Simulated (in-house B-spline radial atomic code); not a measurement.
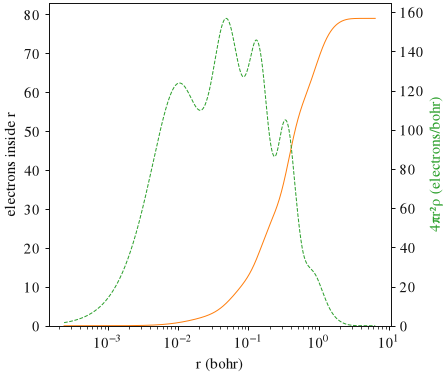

System: Po⁵⁺ (Z = 84, 79 electrons), configuration [Ne] 3s1 3p6 3d10 4s2 4p6 4d10 4f14 5s2 5p6 5d10 6s2. Theory: Dirac-Hartree-Fock, average of configuration, Fermi nucleus, basis-set limit (computed with an in-house B-spline radial code).

```
Z = 84
electrons = 79.0
configuration = 1s2 2s2 2p6 3s1 3p6 3d10 4s2 4p6 4d10 4f14 5s2 5p6 5d10 6s2
hamiltonian = dirac
method = hf
spin_polarised = False
nucleus = fermi
rms_radius = 5.5628
mass_number = 209
atomic_mass = 208.982430361
speed_of_light = 137.035999084
```

The plot shows the number of electrons inside radius r (solid) and the radial density 4πr²ρ (dashed).

Q: Read the plot.

Answer: The count levels off at 79 electrons. Half of them lie within 0.344 bohr, 90 % within 1.11 bohr and 99 % within 2.09 bohr. The radial density has minima at 0.021, 0.085 and 0.24 bohr, where the count stands at 2.0, 11.0 and 29.0; these part the shells that the density resolves.

Run time: the calculation behind this needed 1.5 s on one thread (processor not recorded).
